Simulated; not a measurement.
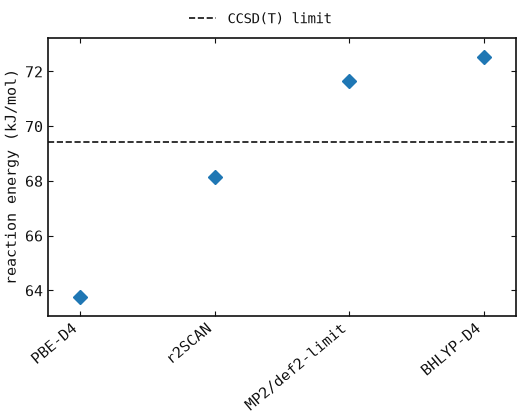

Electronic reaction energy of GaH₃Se ([GaH2][SeH]) + PH₃ (P) → GaPH₄ ([PH2][GaH2]) + H₂Se ([SeH2]) (SMILES in brackets) at several levels (functionals in def2-TZVPP unless a basis is named), isolated molecules at PBE0-D4 triple-zeta geometries, minima by their frequencies, no zero-point or thermal terms. The line is frozen-core CCSD(T) at the basis limit (MP2 extrapolated from triple and quadruple zeta, plus CCSD(T) less MP2 in a smaller set). No dispersion term is added to r2SCAN.

Which level comes closest to the line (CCSD(T) limit), and which misses most?

Closest r2SCAN (68.1 kJ/mol), against 69.4 kJ/mol; farthest PBE-D4 (63.8 kJ/mol).

What do zero-point energy and temperature add?

Zero-point change −4.2 kJ/mol; at 298.15 K and 1 bar the CCSD(T) limit plus thermal terms gives an enthalpy of reaction of 66.1 and a free energy of 64.0 kJ/mol (harmonic PBE0-D4 modes, ideal gas).

Known limits of this run: no scalar relativity up to krypton; outer-core shells are correlated without core-valence functions, which makes the correlated values less sure.
